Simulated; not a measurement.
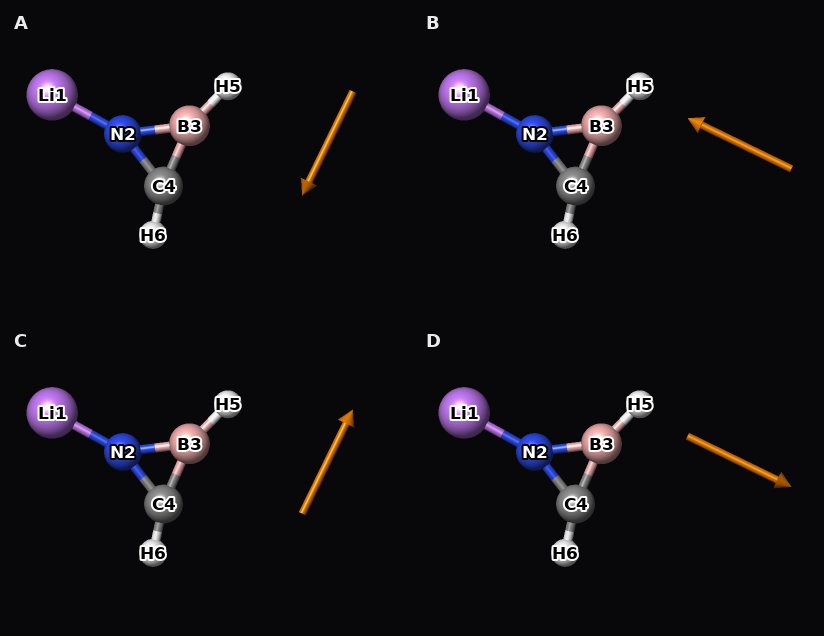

The same molecule four times, each with an arrow. The species is neutral and a spin doublet. The computed structure is the end point of a PBE0-D4/def2-TZVP optimisation. No frequency run is at hand to confirm it as a minimum. Level of theory: UKS PBE0-D4/def2-TZVP.

Which arrow points along the dipole moment, from the negative to the positive end?

Answer. B. The dipole moment is 6.76 D; it points from the side of H5, H6 to the side of Li1 (the outermost atoms at the two ends).

Cost: the PBE0-D4/def2-TZVP relaxation behind this (6 atoms in its input) needed 39 s (wall time) on 2 threads of Arm Neoverse V1. The host was shared, so the time is rough. The program was a development build.
